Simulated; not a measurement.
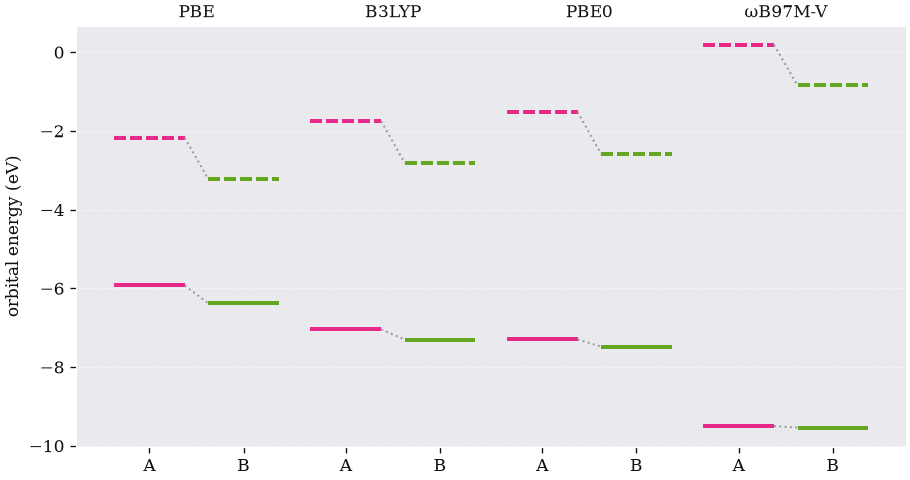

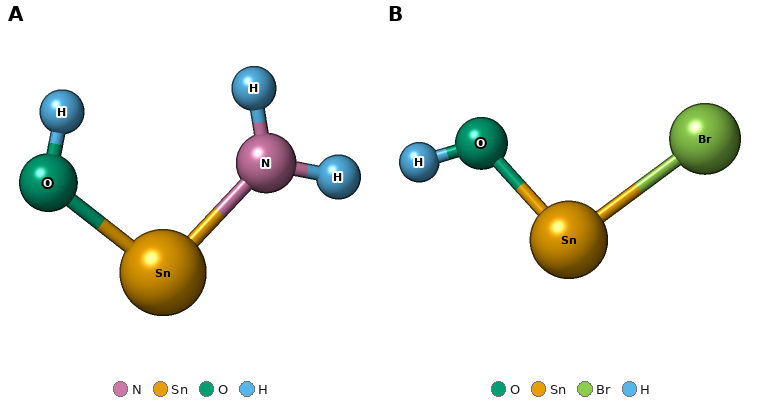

One change: A, SnNH₃O (SMILES [NH2][Sn][OH]), becomes B, SnHOBr (SMILES [OH][Sn][Br]). NH₂ on Sn is replaced by Br. HOMO (solid) and LUMO (dashed) computed in def2-TZVPP at PBE0-D4/def2-TZVP geometries, both minima by their frequencies, gas phase. Empty levels above zero depend strongly on the basis.

> What does the change do to HOMO and LUMO?

PBE: the HOMO falls by 0.45 eV, the LUMO falls by 1.06 eV, and the separation goes from 3.76 to 3.15 eV. B3LYP: the HOMO falls by 0.26 eV, the LUMO falls by 1.06 eV, and the separation goes from 5.29 to 4.49 eV. PBE0: the HOMO falls by 0.19 eV, the LUMO falls by 1.07 eV, and the separation goes from 5.78 to 4.90 eV. ωB97M-V: the HOMO falls by 0.04 eV, the LUMO falls by 1.03 eV, and the separation goes from 9.69 to 8.69 eV.

> Do the functionals agree on the effect?

They agree on the direction for both levels; the HOMO shift lies between −0.45 and −0.04 eV and the LUMO shift between −1.07 and −1.03 eV, while the separations themselves differ by up to 5.9 eV between functionals.

Known limits of this run: core potentials past krypton; spin-orbit coupling is left out, and with Sn it can shift these values.
